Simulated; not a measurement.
**Ge: single-point calculation**

The run: single-point calculation of Ge (Pm-3m, 1 atom in the cell). Method and program: DFT, LDA, all-electron datasets made for the crystal.

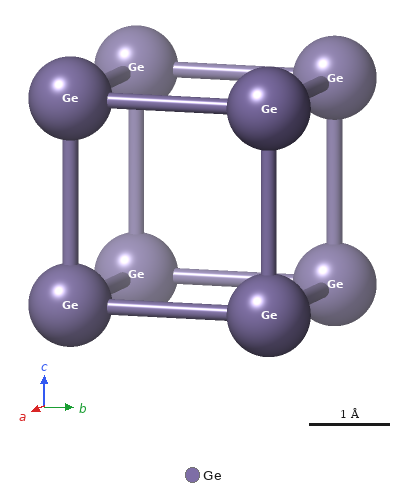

The structure (ball-and-stick view of the cell of the calculation, seen slightly off an axis). An atom can appear more than once, as a periodic image.

### Input file
```yaml
crystal:
  lattice:
    - [2.6435123504, 0.0, 0.0]
    - [0.0, 2.6435123504, 0.0]
    - [0.0, 0.0, 2.6435123504]
  atoms:
    - { symbol: Ge, position: [0.0, 0.0, 0.0] }
kpoints:
  mp_grid: { grid: [15, 15, 15] }
scf:
  occupations: { method: fermi_dirac, width: 0.08 }
  convergence: { dr2_threshold: 1.0e-05 }
hamiltonian:
  xc: lda
  pseudopotentials: { kind: all_electron, datasets: crystal }
output:
  forces: true
  stress: true
  eigenvalues: true
accuracy: high
```

Command:
```bash
dft run input.yaml --threads 1 --pin off --max-ram 2048MiB --backend cpu --events-out ev --progress --plain --runs-dir out
```

### The program's output
```
Error: hamiltonian.pseudopotentials.datasets: crystal, beside a feature not held to (accuracy, as the run sets its own cutoffs) — the datasets of this kind: all_electron run are made for its crystal, and no such run has been held to what stands beside, or a reason given rules it out; change each as told or leave it out, or set another kind (and leave the keys of all_electron out)
```

### Outcome

```json
{"quantity": "outcome", "value": "refused by the program"}
{"quantity": "space group (tolerance 0.01 Å)", "value": "Pm-3m (221)"}
{"quantity": "hardware", "value": "1 thread of Arm Neoverse V2, 112 GiB of memory available, shared host"}
```

### Diagnosis

Settings chosen away from the usual ones: scf.convergence.dr2_threshold = 1e-05, accuracy = "high". The program refused the input: “hamiltonian.pseudopotentials.datasets: crystal, beside a feature not held to (accuracy, as the run sets its own cutoffs) — the datasets of this kind: all_electron run are made for its crystal, and no such run has been held to what stands beside, or a reason given rules it out …”

Cost: the run behind this lasted 0.03 s of wall time on one thread of Arm Neoverse V2. The machine was shared, and the program was a development build.
